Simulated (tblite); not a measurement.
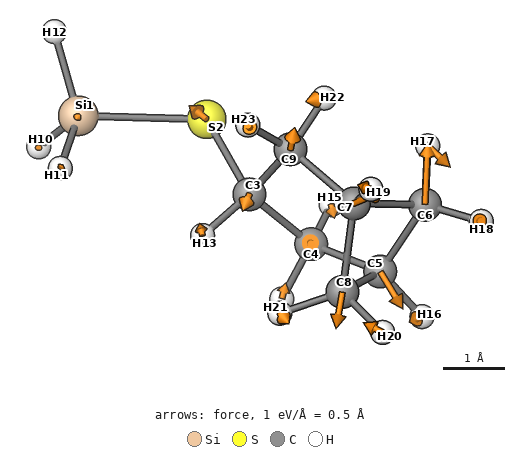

Starting geometry of C7H14SSi with the computed forces as orange arrows. The picture is a ball-and-stick view, seen from a free direction.

Method: tblite, GFN2-xTB geometry optimisation, gas phase. 

### What follows when this structure is relaxed?

It isn't relaxed: the largest force vector, on a C atom, is 2.11 eV/Å. The final displacements have little in common with the starting forces (cosine between the two patterns 0.07). Over 196 geometry steps the energy falls by 0.588 eV. An H atom moves most after the best rigid fit: 2.10 Å. Largest moves by element: H 2.10 Å, Si 0.42 Å, S 0.37 Å, C 0.34 Å. Some distances before and after: C–S 1.805 → 1.843 Å, C–C 1.498 → 1.535 Å, C–H 1.115 → 1.088 Å, C–C 1.511 → 1.528 Å. Bond angles that change, for instance: C–C–H 109.4° → 117.1°, C–C–H 111.4° → 118.1°, C–C–H 117.7° → 111.4°. Among other motions, torsion angles change about S–Si by about 65°, C–S by about 35°.

Cost: the GFN2-xTB geometry optimisation behind this (23 atoms in its input) took 3.6 s (wall time) on one thread of Arm Neoverse N1, with a peak memory of 0.18 GiB. The host was shared with other jobs, which can slow a run.
